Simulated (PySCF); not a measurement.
## C$_{2}$H$_{8}$FPSi$_{2}$: excited-state calculation

The run: excited-state calculation of C$_{2}$H$_{8}$FPSi$_{2}$. Method and program: TDDFT B3LYP/def2-SVPD, vertical, gas phase, core orbitals frozen in the response (PySCF 2.14.0).

The geometry comes from this level: GFN2-xTB. It belongs to a series of runs on one base structure; here: B3LYP/def2-SVPD; 3 states; level_shift 0.3; guess atom.

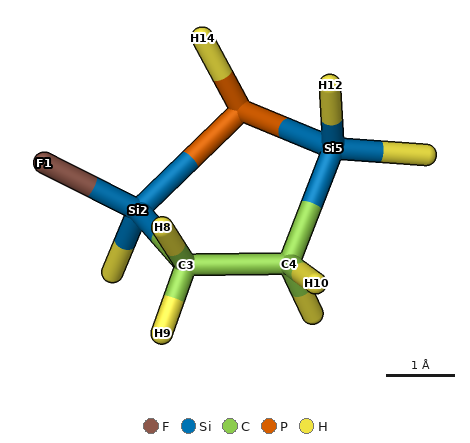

*The structure as given in the input (stick view, seen at a tilt; atoms are numbered from 1 in the order of the input).*

Bond lengths as drawn: C–C 1.53 Å, C–H 1.09 Å, C–Si 1.91 to 1.92 Å, F–Si 1.62 Å, H–P 1.38 Å, H–Si 1.46 to 1.47 Å and P–Si 2.24 to 2.25 Å.

### Input
```
{"job": {"kind": "uv", "xc": "B3LYP", "basis": "def2-SVPD", "nstates": 3, "ntriplets": 2, "tda": false, "scf": {"level_shift": 0.3, "guess": "atom"}}, "charge": 0, "multiplicity": 1}
F      2.766288     0.503747     0.763343
Si     1.523807    -0.500808     0.499136
C      0.672950     0.061052    -1.115753
C     -0.827816    -0.220685    -1.062633
Si    -1.578616     0.326474     0.613644
P     -0.037470    -0.357033     2.100205
H      2.152064    -1.813591     0.452106
H      0.837199     1.134305    -1.241242
H      1.117830    -0.424818    -1.985053
H     -1.335109     0.263144    -1.897764
H     -0.992398    -1.294319    -1.179046
H     -1.787093     1.779199     0.631365
H     -2.844247    -0.361271     0.874753
H      0.331933     0.904128     2.524773
```

The first line tells a small driver script what to run in PySCF; the rest is the geometry in Å.

Command:
```bash
OMP_NUM_THREADS=1 python <driver script> task.json out
```

### The program's output
```
final grid: 112776 points
cycle   1  E = -1100.7743710991  dE =  1.153e+00  |g| = 8.393e-01  |ddm| = 4.742e+00
cycle   2  E = -1100.8457125121  dE = -7.134e-02  |g| = 7.325e-01  |ddm| = 1.713e+00
cycle   3  E = -1100.9314981573  dE = -8.579e-02  |g| = 1.726e-01  |ddm| = 5.139e-01
cycle   4  E = -1100.9393631271  dE = -7.865e-03  |g| = 4.299e-02  |ddm| = 2.212e-01
cycle   5  E = -1100.9398285556  dE = -4.654e-04  |g| = 9.094e-03  |ddm| = 8.332e-02
cycle   6  E = -1100.9398704946  dE = -4.194e-05  |g| = 3.744e-03  |ddm| = 3.386e-02
cycle   7  E = -1100.9398778129  dE = -7.318e-06  |g| = 1.247e-03  |ddm| = 1.394e-02
cycle   8  E = -1100.9398793569  dE = -1.544e-06  |g| = 6.209e-04  |ddm| = 6.995e-03
cycle   9  E = -1100.9398797560  dE = -3.991e-07  |g| = 3.071e-04  |ddm| = 3.623e-03
cycle  10  E = -1100.9398798573  dE = -1.014e-07  |g| = 1.486e-04  |ddm| = 1.824e-03
cycle  11  E = -1100.9398798835  dE = -2.611e-08  |g| = 7.207e-05  |ddm| = 9.238e-04
cycle  12  E = -1100.9398798901  dE = -6.685e-09  |g| = 3.568e-05  |ddm| = 4.711e-04
cycle  13  E = -1100.9398798918  dE = -1.702e-09  |g| = 2.029e-05  |ddm| = 2.363e-04
cycle  14  E = -1100.9398798923  dE = -4.889e-10  |g| = 9.625e-06  |ddm| = 1.230e-04
level shift removed, Fock matrix diagonalised once more
converged SCF energy = -1100.9398798923

Static polarisability (au): isotropic 99.074, principal 81.718 105.216 110.288

Singlet excitations
state   eV       nm        f      main configurations
  1   5.1397    241.2   0.00597   H->L 0.98
  2   6.1332    202.2   0.00048   H->L+1 0.63, H-1->L 0.29
  3   6.2983    196.9   0.00520   H-1->L 0.42, H->L+2 0.31, H->L+1 0.23

Triplet excitations (Tamm-Dancoff, eV): 4.7550 5.7012
```

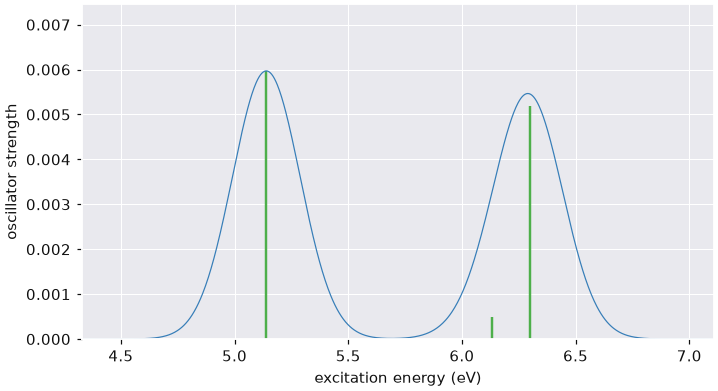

*Computed excitations as sticks (degenerate states added up, dark ones marked on the axis), with a Gaussian envelope of 0.35 eV full width at half maximum, scaled to the tallest.*

Of the 3 states the lowest lies at 5.14 eV (f = 0.006); the strongest line is at 5.14 eV, or 241 nm (f = 0.006).

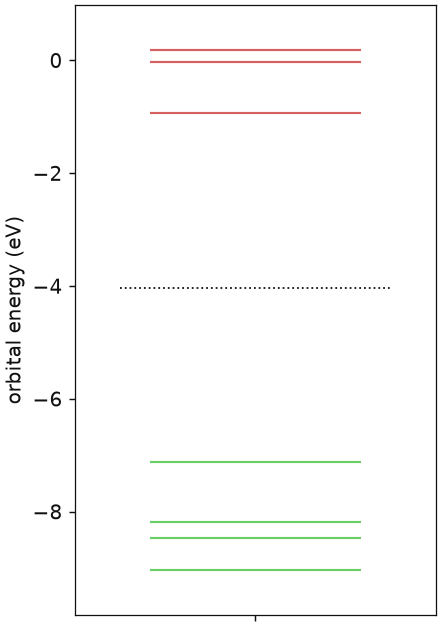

*Orbital energies near the frontier; the dotted line parts filled from empty levels, and levels within 0.02 eV of each other stand side by side.*

Highest filled −7.12 eV, lowest empty −0.93 eV, 6.19 eV apart.

### Results in brief

- outcome: converged
- total energy: −1100.939880 hartree
- HOMO: −7.12 eV
- LUMO: −0.93 eV
- dipole moment: 2.12 D
- mean polarisability: 99.07 a.u.
- lowest singlet excitation: 5.14 eV
- hardware: 1 CPU thread, shared host
- wall time: 36 s
- peak memory: 0.75 GiB

### Remarks

Settings chosen away from the usual ones: B3LYP/def2-SVPD; 3 states; level_shift 0.3; guess atom.

Hardware: one thread of AMD EPYC 7B13. The machine was shared with other jobs.
